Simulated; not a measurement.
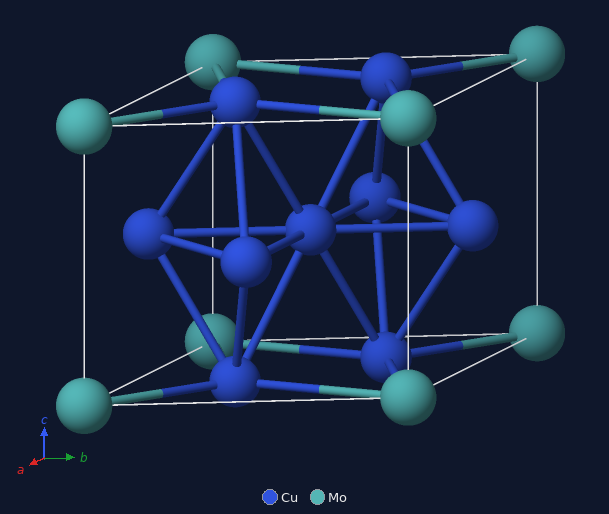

Figure: ball-and-stick view slightly off an axis. The wireframe shows the conventional unit cell. Cell: a = 4.71 Å, b = 4.71 Å, c = 4.12 Å, α = 90.00°, β = 90.00°, γ = 120.00°.

The model was built from a structure type filled with these elements by a generator (whether the compound takes this form wasn't checked). Earlier steps of the study, as a rule a relaxation of our own, may have changed the cell and positions, so they can lie some per cent off the listed ones. It was the input of a calculation with the program.

Caption:

Answer. Chemical formula Cu5Mo. Space group P6/mmm (No. 191), lattice primitive hexagonal. Structure type: CaCu₅ type. The cell has 6 atoms, namely 5 Cu, 1 Mo.

The calculation used DFT PBE, scalar-relativistic, plane waves, PAW, with an energy cutoff of 420 eV, k-point mesh 12×12×10, Gaussian smearing of 0.1 eV, no spin polarisation.

Predict the gap.

Answer. A metal: bands cross the Fermi level.

Give the Bader charge of each element.

Answer. Cu -0.18 to -0.09 e; Mo +0.64 e.

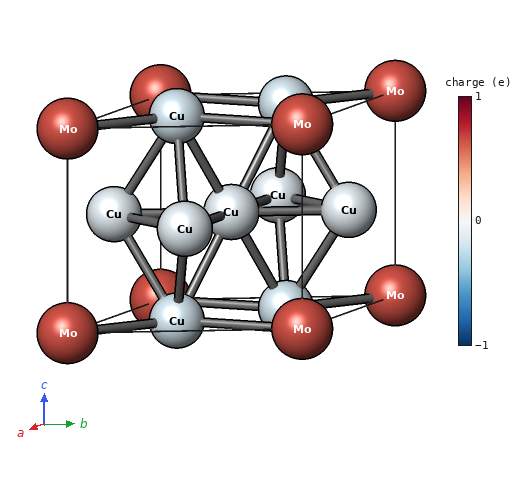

The atoms coloured by those charges. The run's cell of 6 atoms is drawn.

Is this the optimised geometry for these settings?

Answer. Yes. All forces vanish to within 0.01 eV/Å. The pressure is 0.0 GPa, close to zero.

Timing: the PBE single point behind this (6 atoms in its input) took 4.1 min on one thread of Intel Xeon at 2.5 GHz (Skylake/Cascade Lake), with a peak memory of 0.92 GiB. Command: `dft run input.yaml --threads 1 --pin off --max-ram 2560MiB --backend cpu --events-out ev --progress --plain --runs-dir out`. The host was shared with other jobs. The program was a development build.
